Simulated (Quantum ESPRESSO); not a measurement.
## FeI2: which magnetic order is lowest

Wanted: the moments of FeI2 and the energy of each order that was tried.

Main program and level: Quantum ESPRESSO 7.5; LDA; plane waves with GBRV 1.5 LDA potentials, no spin-orbit coupling.

The database entry behind the starting cell has ideal inner coordinates that were not refined, so it need not match the best structure at ambient conditions.

## Step 1: The structure

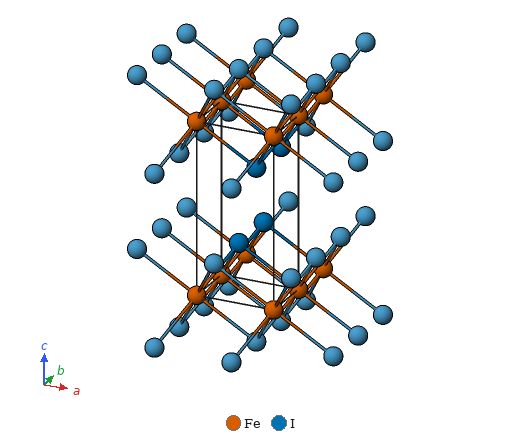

The starting structure, seen slightly off an axis (iron orange, iodine blue). 1×2×1 cells are drawn. Some periodic images of atoms are drawn too.

As a file:

```cif
data_structure
_symmetry_space_group_name_H-M 'P 1'
_symmetry_Int_Tables_number 1
_cell_length_a 4.0400
_cell_length_b 4.0400
_cell_length_c 6.7500
_cell_angle_alpha 90.000
_cell_angle_beta 90.000
_cell_angle_gamma 120.000
_cell_volume 95.41
loop_
_atom_site_label
_atom_site_type_symbol
_atom_site_fract_x
_atom_site_fract_y
_atom_site_fract_z
_atom_site_occupancy
Fe1 Fe 0.00000 0.00000 0.00000 1
I2 I 0.33333 0.66667 0.25000 1
I3 I 0.66667 0.33333 0.75000 1
```

The cell comes from the Crystallography Open Database.

## Step 2: Run 1 (ferro +)

The signs are those of the starting moments on the seeded atoms, the atoms that are given a moment.

pw.in

```
&CONTROL
  calculation = 'scf'
  prefix = 'pwscf'
  outdir = './tmp'
  pseudo_dir = './pseudo'
  disk_io = 'nowf'
/
&SYSTEM
  ibrav = 0
  celldm(1) = 8
  nat = 3
  ntyp = 2
  ecutwfc = 40
  ecutrho = 280
  nbnd = 24
  occupations = 'smearing'
  smearing = 'fd'
  degauss = 0.00367493
  nspin = 2
  starting_magnetization(1) = 0.25
  starting_magnetization(2) = 0
/
&ELECTRONS
  conv_thr = 6d-09
  electron_maxstep = 150
  mixing_beta = 0.3
/
ATOMIC_SPECIES
Fe     55.8450 fe_lda_v1.5.uspp.F.UPF
I     126.9045 i_lda_v1.uspp.F.UPF
CELL_PARAMETERS alat
   0.9543116929360    0.0000000000000    0.0000000000000
  -0.4771558464680    0.8264581692137    0.0000000000000
   0.0000000000000    0.0000000000000    1.5944564176530
ATOMIC_POSITIONS crystal
Fe      0.0000000000    0.0000000000    0.0000000000
I       0.3333333333    0.6666666667    0.2500000000
I       0.6666666667    0.3333333333    0.7500000000
K_POINTS automatic
6 6 6 0 0 0
```

Started as:

```
OMP_NUM_THREADS=1 mpirun -n 4 pw.x -nk 4 -in pw.in > pw.out
```

Output:

```text
Program PWSCF v.7.5 starts

     Message from routine setup:
     using ibrav=0 with symmetry is DISCOURAGED, use correct ibrav instead

     K-points division:     npool     =       4
     Subspace diagonalization in iterative solution of the eigenvalue problem:

     G-vector sticks info
     --------------------
     sticks:   dense  smooth     PW     G-vecs:    dense   smooth      PW
     Sum        1135     649    199                50917    21951    3647

     Using Slab Decomposition

     bravais-lattice index     =            0
     lattice parameter (alat)  =       8.0000  a.u.
     unit-cell volume          =     643.8634 (a.u.)^3
     number of atoms/cell      =            3
     number of atomic types    =            2
     number of electrons       =        30.00
     number of Kohn-Sham states=           24
     kinetic-energy cutoff     =      40.0000  Ry
     charge density cutoff     =     280.0000  Ry
     scf convergence threshold =      6.0E-09
     mixing beta               =       0.3000
     number of iterations used =            8  plain     mixing
     Exchange-correlation= SLA  PZ   NOGX NOGC
                           (   1   1   0   0   0   0   0)

     celldm(1)=   8.000000  celldm(2)=   0.000000  celldm(3)=   0.000000
     celldm(4)=   0.000000  celldm(5)=   0.000000  celldm(6)=   0.000000

     crystal axes: (cart. coord. in units of alat)
               a(1) = (   0.954312   0.000000   0.000000 )
               a(2) = (  -0.477156   0.826458   0.000000 )
               a(3) = (   0.000000   0.000000   1.594456 )

     reciprocal axes: (cart. coord. in units 2 pi/alat)
               b(1) = (  1.047876  0.604991 -0.000000 )
               b(2) = (  0.000000  1.209983  0.000000 )
               b(3) = (  0.000000 -0.000000  0.627173 )

     PseudoPot. # 1 for Fe read from file:
     fe_lda_v1.5.uspp.F.UPF
     Pseudo is Ultrasoft + core correction, Zval = 16.0
     Generated by new atomic code, or converted to UPF format
     Using radial grid of  861 points,  6 beta functions with:
                l(1) =   0
                l(2) =   0
                l(3) =   1
                l(4) =   1
                l(5) =   2
                l(6) =   2
     Q(r) pseudized with  8 coefficients,  rinner =    1.000   1.000   1.000
                                                       1.000   1.000

     PseudoPot. # 2 for I  read from file:
     i_lda_v1.uspp.F.UPF
     Pseudo is Ultrasoft + core correction, Zval =  7.0
     Generated by new atomic code, or converted to UPF format
     Using radial grid of  893 points,  6 beta functions with:
                l(1) =   0
                l(2) =   0
                l(3) =   1
                l(4) =   1
                l(5) =   2
                l(6) =   2
     Q(r) pseudized with  8 coefficients,  rinner =    1.500   1.500   1.500
                                                       1.500   1.500

     atomic species   valence    mass     pseudopotential
     Fe               16.00    55.84500     Fe( 1.00)
     I                 7.00   126.90450     I ( 1.00)

     Starting magnetic structure
     atomic species   magnetization
     Fe              0.250
     I               0.000

     12 Sym. Ops., with inversion, found

   Cartesian axes

     site n.     atom                  positions (alat units)
         1        Fe     tau(   1) = (   0.0000000   0.0000000   0.0000000  )
         2        I      tau(   2) = (  -0.0000000   0.5509721   0.3986141  )
         3        I      tau(   3) = (   0.4771558   0.2754861   1.1958423  )

     number of k points=    34  Fermi-Dirac smearing, width (Ry)=  0.0037
                       cart. coord. in units 2pi/alat
        k(    1) = (   0.0000000   0.0000000   0.0000000), wk =   0.0046296
        k(    2) = (   0.0000000   0.0000000   0.1045288), wk =   0.0092593
        k(    3) = (   0.0000000   0.0000000   0.2090577), wk =   0.0092593
        k(    4) = (   0.0000000   0.0000000  -0.3135865), wk =   0.0046296
        k(    5) = (   0.0000000   0.2016638   0.0000000), wk =   0.0277778
        [... 29 further k-points ...]

     Dense  grid:    50917 G-vectors     FFT dimensions: (  45,  45,  72)

     Smooth grid:    21951 G-vectors     FFT dimensions: (  32,  32,  54)

     Check: negative core charge=   -0.000011
     Generating pointlists ...
     new r_m :   0.2805 (alat units)  2.2442 (a.u.) for type    1
     new r_m :   0.2805 (alat units)  2.2442 (a.u.) for type    2

     Initial potential from superposition of free atoms

     starting charge      28.9998, renormalised to      30.0000
     Starting wfcs are   21 randomized atomic wfcs +    3 random wfcs

     Self-consistent Calculation

     iteration #  1     ecut=    40.00 Ry     beta= 0.30
     Davidson diagonalization with overlap
     ethr =  1.00E-02,  avg # of iterations =  5.7

     total energy              =    -379.53142079 Ry
     estimated scf accuracy    <       0.49834013 Ry

     total magnetization       =     3.48 Bohr mag/cell
     absolute magnetization    =     3.48 Bohr mag/cell

     iteration #  2     ecut=    40.00 Ry     beta= 0.30
     Davidson diagonalization with overlap
     ethr =  1.66E-03,  avg # of iterations =  2.2

     total energy              =    -379.62544820 Ry
     estimated scf accuracy    <       0.50723606 Ry

     total magnetization       =     4.00 Bohr mag/cell
     absolute magnetization    =     4.03 Bohr mag/cell

     iteration #  3     ecut=    40.00 Ry     beta= 0.30
     Davidson diagonalization with overlap
     ethr =  1.66E-03,  avg # of iterations =  1.2

     total energy              =    -379.66910281 Ry
     estimated scf accuracy    <       0.01948054 Ry

     total magnetization       =     4.00 Bohr mag/cell
     absolute magnetization    =     4.01 Bohr mag/cell

     [... further iterations left out ...]

     iteration #  9     ecut=    40.00 Ry     beta= 0.30
     Davidson diagonalization with overlap
     ethr =  1.63E-08,  avg # of iterations =  2.1

     total energy              =    -379.67530642 Ry
     estimated scf accuracy    <       0.00000547 Ry

     total magnetization       =     4.00 Bohr mag/cell
     absolute magnetization    =     4.01 Bohr mag/cell

     iteration # 10     ecut=    40.00 Ry     beta= 0.30
     Davidson diagonalization with overlap
     ethr =  1.63E-08,  avg # of iterations =  1.2

     total energy              =    -379.67530702 Ry
     estimated scf accuracy    <       0.00000013 Ry

     total magnetization       =     4.00 Bohr mag/cell
     absolute magnetization    =     4.01 Bohr mag/cell

     iteration # 11     ecut=    40.00 Ry     beta= 0.30
     Davidson diagonalization with overlap
     ethr =  4.39E-10,  avg # of iterations =  3.1

     total energy              =    -379.67530706 Ry
     estimated scf accuracy    <       0.00000011 Ry

     total magnetization       =     4.00 Bohr mag/cell
     absolute magnetization    =     4.01 Bohr mag/cell

     iteration # 12     ecut=    40.00 Ry     beta= 0.30
     Davidson diagonalization with overlap
     ethr =  3.72E-10,  avg # of iterations =  1.2

     Magnetic moment per site  (integrated on atomic sphere of radius R)
     atom   1 (R=0.281)  charge= 14.7041  magn=  3.4415
     atom   2 (R=0.281)  charge=  4.5173  magn=  0.1678
     atom   3 (R=0.281)  charge=  4.5173  magn=  0.1678

     End of self-consistent calculation

     [... lines left out ...]
     the Fermi energy is     5.5735 ev

!    total energy              =    -379.67530708 Ry
     estimated scf accuracy    <          1.8E-09 Ry
     smearing contrib. (-TS)   =      -0.00250628 Ry
     internal energy E=F+TS    =    -379.67280080 Ry

     The total energy is F=E-TS. E is the sum of the following terms:
     one-electron contribution =    -255.40148159 Ry
     hartree contribution      =     136.69805369 Ry
     xc contribution           =    -123.62929476 Ry
     ewald contribution        =    -137.34007813 Ry

     total magnetization       =     4.00 Bohr mag/cell
     absolute magnetization    =     4.01 Bohr mag/cell

     convergence has been achieved in  12 iterations

=------------------------------------------------------------------------------=
   JOB DONE.
=------------------------------------------------------------------------------=
```

The job ended after 19 s (4 MPI ranks of Arm Neoverse V2, shared host; peak memory 0.52 GiB; 76 s of CPU time).

Spin moment in the atom's sphere by atom:

```csv
atom,spin moment in the atom's sphere (μB)
Fe1,3.44
I2,0.17
I3,0.17
```

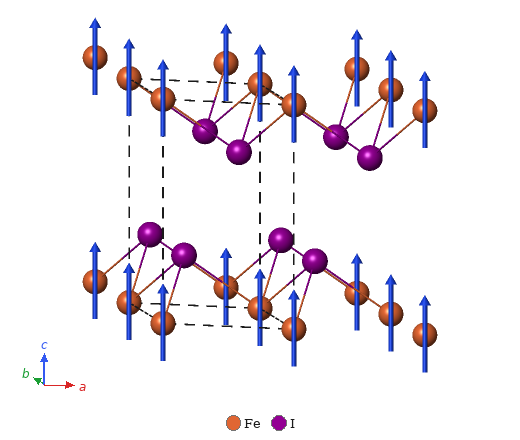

Spin moment in the atom's sphere as arrows, the longest 3.44 μB. Up and down stand for the sign. Arrows give size and sign along the axis of quantisation, drawn up and down the page. Bonds to atoms that aren't drawn are left out. 2×2×1 cells are drawn. Some periodic images of atoms are drawn too.

Read from the output:

| Quantity | Value |
| --- | --- |
| smearing term TS | 0.03410 eV |
| magnetization | 4 μB |
| absolute magnetization | 4.009 μB |
| final state | ferromagnetic |

(Part 1 of 2 ends here.)

[Logs and program files are shortened in this print: banners, set-up blocks, solver, clock and traceback lines can be left out without a mark of their own.]

[Logs are printed without paths, hosts, clocks, repeated set-up lines and the standing remarks that a program may print on its own settings, such as how far it seeks lower states.]

[Hosts, paths, dates, database ids (printed as entryN), source tags and the programs' standing remarks are cut or masked in the printed files.]

[Where a cell is said to come from a database of computed structures, the database is the Materials Project.]
